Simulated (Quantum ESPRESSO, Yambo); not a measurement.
# WSeS (2H monolayer (Janus)): Bethe-Salpeter spectra with Yambo, part 2 of 3

Wanted: excitons and ε₂ of WSeS (2H monolayer (Janus)).

Quantum ESPRESSO 7.5 and Yambo 5.3.0; PBE and many-body steps on it, plane waves. Known limits of the many-body steps: not at the basis limit; exchange with frozen shells missing; no spin-orbit coupling; bindings not settled in the k mesh.

So far. Step 4 (Screening and self-energy, 9×9×1 mesh, 86 bands …): The gap on the mesh goes from 1.69 eV to 2.65 eV, a correction of +0.96 eV. Step 5 (Excitons): The lowest state lies at 2.098 eV, 0.680 eV under the direct gap.

**6. Levels from G0W0**

This step: Bethe-Salpeter equation on PBE with G0W0 levels, plane waves, norm-conserving pseudopotentials.

The input, bse3.in:

```
optics
bss
bse
em1s
dipoles
rim_cut
rim_w
RandQpts= 3000000
RandGvec= 100 RL
CUTGeo= "slab z"
RandGvecW= 9 RL
Chimod= "HARTREE"
BSKmod= "SEX"
BSEmod= "resonant"
BSSmod= "d"
BSENGexx= 30 Ry
BSENGBlk= 6 Ry
% BSEQptR
 1 | 1 |
%
% BSEBands
 15 | 22 |
%
% BEnRange
 0 | 6 | eV
%
% BDmRange
 0.1 | 0.1 | eV
%
BEnSteps= 121
% BLongDir
 1 | 0 | 0 |
%
% BndsRnXs
 1 | 50 |
%
NGsBlkXs= 6 Ry
% LongDrXs
 1 | 1 | 0 |
%
KfnQPdb= "E < ./gw1/ndb.QP"
WRbsWF
```

Run with:

```sh
OMP_NUM_THREADS=1 mpirun -n 4 yambo -F bse3.in -J bse3,bse2_W -C bse3 > bse3.log
```

The program printed:

```text
 Yambo, version 5.3.0

 [02] CORE Variables Setup
 =========================

  [... cell, symmetries and grids as in the set-up ...]

  [02.05] Energies & Occupations
  ==============================

  [X] === General ===
  [X] Electronic Temperature                        :  0.000000  0.000000 [eV K]
  [X] Bosonic    Temperature                        :  0.000000  0.000000 [eV K]
  [X] Finite Temperature mode                       : no
  [X] El. density                                   :  0.24556E+24 [cm-3]
  [X] Fermi Level                                   :  1.401329 [eV]

  [X] === Gaps and Widths ===
  [X] Conduction Band Min                           :  1.694716 [eV]
  [X] Valence Band Max                              :  0.000000 [eV]
  [X] Filled Bands                                  :  18
  [X] Empty Bands                                   :   19   86
  [X] Direct Gap                                    :  1.694716 [eV]
  [X] Direct Gap localized at k                     :  12
  [X] Indirect Gap                                  :  1.694716 [eV]
  [X] Indirect Gap between kpts                     :  12  12
  [X] Last valence band width                       :  1.114604 [eV]
  [X] 1st conduction band width                     :  1.200854 [eV]

 [03] Transferred momenta grid and indexing
 ==========================================

 IBZ Q-points                                      :  12
 BZ  Q-points                                      :   81

 K/Q-points units:
 rlu = crystal or reduced units; cc = cartesian coordinates; iku = interal k-units

 Q [ 1]         [rlu]:  0.000000  0.000000  0.000000
 Q [ 2]         [rlu]:  0.16272E-16  0.11111       0.0000
 Q [ 3]         [rlu]:  0.32544E-16  0.22222       0.0000
[...]
[K+QP] === Gaps and Widths ===
  [K+QP] Conduction Band Min                        :  2.653145 [eV]
  [K+QP] Valence Band Max                           :  0.000000 [eV]
  [K+QP] Filled Bands                               :  18
  [K+QP] Empty Bands                                :   19   86
  [K+QP] Direct Gap                                 :  2.778153 [eV]
  [K+QP] Direct Gap localized at k                  :  12
  [K+QP] Indirect Gap                               :  2.653145 [eV]
  [K+QP] Indirect Gap between kpts                  :  12   7
  [K+QP] Last valence band width                    :  1.219815 [eV]
  [K+QP] 1st conduction band width                  :  1.161590 [eV]

  [coarse-grid] Minimum Bare Gap        [ev]:  1.694716
  [coarse-grid] Minimum Gap Correction  [ev]:  0.958429

  Eqp @ K [ 1]
  -75.07620 -48.61406 -48.61406 -48.57294 -48.57294 -48.55839 -39.30141 -39.16842
  -39.16842 -15.75634 -14.27147  -7.19720  -3.70804  -3.70804  -3.22200  -1.52837
  -1.528513 -0.126733  3.800616  3.800705  3.528074  3.528047  4.874388  5.734249
[...]
Eqp @ K [ 2]
[...]
Eqp @ K [ 3]
[...]
Eqp @ K [ 8]
[...]
Eqp @ K [ 9]
[...]
[... 5 further rows ...]
   10.20696  11.04391  11.52470  12.01521  12.20614  12.22802  12.60368  12.95077
   13.11208  13.53323  13.65282  14.05910  14.47409  14.85984  15.15452  15.17319

 [07] Dipoles
 ============

  [07.01] Setup: observables and procedures
  =========================================

  [WARNING] [r,Vnl^pseudo] included in position and velocity dipoles.

  [WARNING] In case H contains other non local terms, these are neglected

 [08] Static Dielectric Matrix
 =============================

    [09.01.05.03] Main kernel loop
    ==============================

    [09.01.05.04] Wave-Function Phases
    ==================================

    [BSE] WF phases found       :  85.24306 [o/o]

   [09.01.06] BSE solver(s) @q1
   ============================

   [09.01.07] Diago Solver @q1
   ===========================

 [12] Game Over & Game summary
```

This step gave:

```
transitions in the window                                      : 1296
direct gap of the transition levels                            : 2.778 eV
lowest state                                                   : 2.098 eV
first strong exciton (over a fiftieth of the strongest listed) : 2.098 eV
binding of the lowest state below the direct gap               : 0.6799 eV
```

The lowest state lies at 2.098 eV, 0.680 eV under the direct gap.

The Im polarisability of the sheet has structure finer than the step of the table below, so its rows give means over 0.25 eV, whole bins alone (the curve runs from 0 to 6 eV). Peaks (eV: height): BSE 2.100: 11.4, 2.450: 12.8, 2.850: 29.3, 3.450: 14.5, 4.250: 16.5, 4.900: 14.4, 5.600: 11.6; no electron-hole interaction 2.800: 9.77, 3.600: 27.7, 5.000: 16.7, 5.650: 14.6.

Sheet polarisability (bohr); field along x; broadening 0.1 eV; transition window only. Limits: finite bands, cutoff and mesh; exchange with frozen shells missing; no spin-orbit coupling; exciton not shown settled in the k mesh. Table of Im polarisability of the sheet by photon energy; means over each step:

```
photon energy (eV)    BSE  no electron-hole interaction
              0.25  0.181                         0.106
              0.50  0.220                         0.122
              0.75  0.274                         0.142
              1.00  0.356                         0.168
              1.25  0.494                         0.204
              1.50  0.768                         0.254
              1.75   1.59                         0.332
              2.00   6.70                         0.466
              2.25   8.56                         0.758
              2.50   10.9                          1.88
              2.75   20.5                          7.27
              3.00   21.1                          5.18
              3.25   10.7                          8.23
              3.50   11.7                          19.9
              3.75   11.9                          17.5
              4.00   14.3                          12.9
              4.25   15.3                          9.74
              4.50   11.8                          10.0
              4.75   13.0                          10.2
              5.00   11.2                          15.0
              5.25   10.2                          11.3
              5.50   9.19                          12.7
              5.75   7.78                          12.0
```

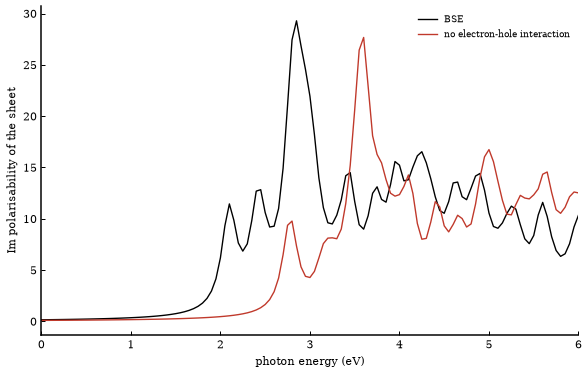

Im polarisability of the sheet, plotted against photon energy.

**7. Triplet (no exchange term)**

This step: Bethe-Salpeter equation on PBE with a scissors shift, plane waves, norm-conserving pseudopotentials.

bse4.in, as its differences from bse3.in of step 6:

```diff
@@ -15,3 +15,3 @@
 BSSmod= "d"
-BSENGexx= 30 Ry
+BSENGexx= 1 RL
 BSENGBlk= 6 Ry
@@ -40,3 +40,5 @@
 %
-KfnQPdb= "E < ./gw1/ndb.QP"
+% KfnQP_E
+ 1.083 | 1.0 | 1.0 |
+%
 WRbsWF
```

Run with:

```sh
OMP_NUM_THREADS=1 mpirun -n 4 yambo -F bse4.in -J bse4,bse2_W -C bse4 > bse4.log
```

The program printed:

```text
 Yambo, version 5.3.0

 [02] CORE Variables Setup
 =========================

  [... cell, symmetries and grids as in the set-up ...]

  [02.05] Energies & Occupations
  ==============================

  [X] === General ===
  [X] Electronic Temperature                        :  0.000000  0.000000 [eV K]
  [X] Bosonic    Temperature                        :  0.000000  0.000000 [eV K]
  [X] Finite Temperature mode                       : no
  [X] El. density                                   :  0.24556E+24 [cm-3]
  [X] Fermi Level                                   :  1.401329 [eV]

  [X] === Gaps and Widths ===
  [X] Conduction Band Min                           :  1.694716 [eV]
  [X] Valence Band Max                              :  0.000000 [eV]
  [X] Filled Bands                                  :  18
  [X] Empty Bands                                   :   19   86
  [X] Direct Gap                                    :  1.694716 [eV]
  [X] Direct Gap localized at k                     :  12
  [X] Indirect Gap                                  :  1.694716 [eV]
  [X] Indirect Gap between kpts                     :  12  12
  [X] Last valence band width                       :  1.114604 [eV]
  [X] 1st conduction band width                     :  1.200854 [eV]

 [03] Transferred momenta grid and indexing
 ==========================================

 IBZ Q-points                                      :  12
 BZ  Q-points                                      :   81

 K/Q-points units:
 rlu = crystal or reduced units; cc = cartesian coordinates; iku = interal k-units

 Q [ 1]         [rlu]:  0.000000  0.000000  0.000000
 Q [ 2]         [rlu]:  0.16272E-16  0.11111       0.0000
 Q [ 3]         [rlu]:  0.32544E-16  0.22222       0.0000
[...]
[K+QP] === Gaps and Widths ===
  [K+QP] Conduction Band Min                        :  2.777716 [eV]
  [K+QP] Valence Band Max                           :  0.000000 [eV]
  [K+QP] Filled Bands                               :  18
  [K+QP] Empty Bands                                :   19   86
  [K+QP] Direct Gap                                 :  2.777716 [eV]
  [K+QP] Direct Gap localized at k                  :  12
  [K+QP] Indirect Gap                               :  2.777716 [eV]
  [K+QP] Indirect Gap between kpts                  :  12  12
  [K+QP] Last valence band width                    :  1.114604 [eV]
  [K+QP] 1st conduction band width                  :  1.200854 [eV]

  [coarse-grid] Minimum Bare Gap        [ev]:  1.694716
  [coarse-grid] Minimum Gap Correction  [ev]:  1.083000

  Eqp @ K [ 1]
  -74.05367 -47.59153 -47.59153 -47.55042 -47.55042 -47.53586 -38.27889 -38.14589
  -38.14589 -14.73381 -13.24894  -6.17468  -2.68552  -2.68552  -2.19947  -1.26874
  -1.268740 -0.063744  3.978570  3.978570  4.214898  4.214898  5.561240  6.421101
[...]
Eqp @ K [ 2]
[...]
Eqp @ K [ 3]
[...]
Eqp @ K [ 8]
[...]
Eqp @ K [ 9]
[...]
[... 5 further rows ...]
   10.15854  10.99550  11.47629  11.96679  12.15772  12.17960  12.55526  12.90235
   13.06366  13.48481  13.60440  14.01069  14.42568  14.81142  15.10610  15.12478

 [07] Dipoles
 ============

  [07.01] Setup: observables and procedures
  =========================================

  [WARNING] [r,Vnl^pseudo] included in position and velocity dipoles.

  [WARNING] In case H contains other non local terms, these are neglected

 [08] Static Dielectric Matrix
 =============================

    [09.01.05.03] Main kernel loop
    ==============================

    [09.01.05.04] Wave-Function Phases
    ==================================

    [BSE] WF phases found       :  85.24306 [o/o]

   [09.01.06] BSE solver(s) @q1
   ============================

   [09.01.07] Diago Solver @q1
   ===========================

 [12] Game Over & Game summary
```

The lowest triplet lies at 2.071 eV; without spin-orbit coupling triplets are dark, so no spectrum is read.

**8. Beyond Tamm-Dancoff**

bse5.in, as its differences from bse4.in of step 7:

```diff
@@ -13,5 +13,5 @@
 BSKmod= "SEX"
-BSEmod= "resonant"
+BSEmod= "coupling"
 BSSmod= "d"
-BSENGexx= 1 RL
+BSENGexx= 30 Ry
 BSENGBlk= 6 Ry
```

Run with:

```sh
OMP_NUM_THREADS=1 mpirun -n 4 yambo -F bse5.in -J bse5,bse2_W -C bse5 > bse5.log
```

The program printed:

```text
 Yambo, version 5.3.0

 [02] CORE Variables Setup
 =========================

  [... cell, symmetries and grids as in the set-up ...]

  [02.05] Energies & Occupations
  ==============================

  [X] === General ===
  [X] Electronic Temperature                        :  0.000000  0.000000 [eV K]
  [X] Bosonic    Temperature                        :  0.000000  0.000000 [eV K]
  [X] Finite Temperature mode                       : no
  [X] El. density                                   :  0.24556E+24 [cm-3]
[...]
=========================================

  [WARNING] [r,Vnl^pseudo] included in position and velocity dipoles.

  [WARNING] In case H contains other non local terms, these are neglected

 [08] Static Dielectric Matrix
 =============================

    [09.01.05.03] Main kernel loop
    ==============================

    [09.01.05.04] Wave-Function Phases
    ==================================

    [BSE] WF phases found       :  85.24306 [o/o]

   [09.01.06] BSE solver(s) @q1
   ============================

   [09.01.07] Diago Solver @q1
   ===========================

   [WARNING] Parallel non-herm diag not yet implemented. Switching to LK

 [12] Game Over & Game summary
```

Numbers from this step:

* transitions in the window: 1296
* direct gap of the transition levels: 2.778 eV
* lowest state: 2.096 eV
* first strong exciton (over a fiftieth of the strongest listed): 2.096 eV
* binding of the lowest state below the direct gap: 0.6812 eV

The lowest state lies at 2.096 eV, 0.681 eV under the direct gap.

The Im polarisability of the sheet has structure finer than the step of the table below, so its rows give means over 0.25 eV, whole bins alone (the curve runs from 0 to 6 eV). Peaks (eV: height): BSE 2.100: 11.0, 2.850: 30.8, 3.350: 25.4, 3.950: 19.2, 4.850: 17.1; no electron-hole interaction 2.800: 9.37, 3.550: 22.9, 4.050: 24.5, 4.850: 19.0, 5.600: 19.1.

Sheet polarisability (bohr); field along x; broadening 0.1 eV; transition window only. Limits: finite bands, cutoff and mesh; exchange with frozen shells missing; no spin-orbit coupling; exciton not shown settled in the k mesh. Table of Im polarisability of the sheet by photon energy; means over each step:

```
photon energy (eV)     BSE  no electron-hole interaction
              0.25  0.0473                        0.0233
              0.50  0.0993                        0.0479
              0.75   0.162                        0.0753
              1.00   0.247                         0.107
              1.25   0.379                         0.147
              1.50   0.630                         0.201
              1.75    1.39                         0.278
              2.00    6.42                         0.406
              2.25    5.34                         0.680
              2.50    4.37                          1.75
              2.75    19.1                          6.93
              3.00    21.5                          3.29
              3.25    20.7                          3.89
              3.50    17.8                          16.1
              3.75    16.0                          19.7
              4.00    18.3                          20.1
              4.25    15.3                          16.1
              4.50    10.1                          15.4
              4.75    13.3                          17.9
              5.00    10.2                          15.1
              5.25    8.17                          11.8
              5.50    6.42                          14.5
              5.75    7.46                          12.8
```

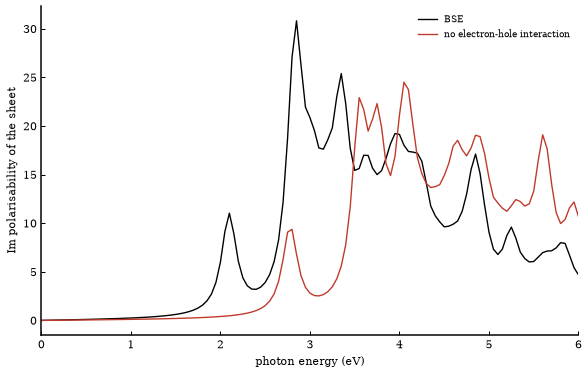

Im polarisability of the sheet against photon energy.

**9. Finite momentum (q 2)**

bse6.in, as its differences from bse5.in of step 8:

```diff
@@ -13,3 +13,3 @@
 BSKmod= "SEX"
-BSEmod= "coupling"
+BSEmod= "resonant"
 BSSmod= "d"
@@ -18,6 +18,6 @@
 % BSEQptR
- 1 | 1 |
+ 2 | 2 |
 %
 % BSEBands
- 15 | 22 |
+ 16 | 22 |
 %
```

Run with:

```sh
OMP_NUM_THREADS=1 mpirun -n 4 yambo -F bse6.in -J bse6,bse2_W -C bse6 > bse6.log
```

The program printed:

```text
 Yambo, version 5.3.0

 [02] CORE Variables Setup
 =========================

  [... cell, symmetries and grids as in the set-up ...]

  [02.05] Energies & Occupations
  ==============================

  [X] === General ===
  [X] Electronic Temperature                        :  0.000000  0.000000 [eV K]
  [X] Bosonic    Temperature                        :  0.000000  0.000000 [eV K]
  [X] Finite Temperature mode                       : no
  [X] El. density                                   :  0.24556E+24 [cm-3]
[...]
[07] Dipoles
 ============

  [07.01] Setup: observables and procedures
  =========================================

  [WARNING] [r,Vnl^pseudo] included in position and velocity dipoles.

  [WARNING] In case H contains other non local terms, these are neglected

 [08] Static Dielectric Matrix
 =============================

    [09.01.05.03] Main kernel loop
    ==============================

    [09.01.05.04] Wave-Function Phases
    ==================================

    [BSE] WF phases found       :  84.52381 [o/o]

   [09.01.06] BSE solver(s) @q2
   ============================

   [09.01.07] Diago Solver @q2
   ===========================

 [12] Game Over & Game summary
```

This step gave:

* transitions in the window: 972
* lowest state: 2.411 eV
* first strong exciton (over a fiftieth of the strongest listed): 2.449 eV

The lowest state lies at 2.411 eV.

**10. Finite momentum (q 3)**

bse7.in, as its differences from bse6.in of step 9:

```diff
@@ -18,3 +18,3 @@
 % BSEQptR
- 2 | 2 |
+ 3 | 3 |
 %
```

Run with:

```sh
OMP_NUM_THREADS=1 mpirun -n 4 yambo -F bse7.in -J bse7,bse2_W -C bse7 > bse7.log
```

The program printed:

```text
 Yambo, version 5.3.0

 [02] CORE Variables Setup
 =========================

  [... cell, symmetries and grids as in the set-up ...]

  [02.05] Energies & Occupations
  ==============================

  [X] === General ===
  [X] Electronic Temperature                        :  0.000000  0.000000 [eV K]
  [X] Bosonic    Temperature                        :  0.000000  0.000000 [eV K]
  [X] Finite Temperature mode                       : no
  [X] El. density                                   :  0.24556E+24 [cm-3]
[...]
[07] Dipoles
 ============

  [07.01] Setup: observables and procedures
  =========================================

  [WARNING] [r,Vnl^pseudo] included in position and velocity dipoles.

  [WARNING] In case H contains other non local terms, these are neglected

 [08] Static Dielectric Matrix
 =============================

    [09.01.05.03] Main kernel loop
    ==============================

    [09.01.05.04] Wave-Function Phases
    ==================================

    [BSE] WF phases found       :  84.52381 [o/o]

   [09.01.06] BSE solver(s) @q3
   ============================

   [09.01.07] Diago Solver @q3
   ===========================

 [12] Game Over & Game summary
```

This step gave:

```
transitions in the window                                      : 972
lowest state                                                   : 2.424 eV
first strong exciton (over a fiftieth of the strongest listed) : 2.424 eV
```

The lowest state lies at 2.424 eV.

(Part 2 of 3 ends here.)

[Paths, hosts, dates, memory and timing lines, banners, echoed tables and standing remarks are left out of the program output.]

[Logs are printed without paths, hosts, clocks, repeated set-up lines and the standing remarks that a program may print on its own settings, such as how far it seeks lower states.]

[Runs of the session that timed out or met a known fault of the program may be left out.]

[Hosts, paths, dates, database ids (printed as entryN), source tags and the programs' standing remarks are cut or masked in the printed files.]
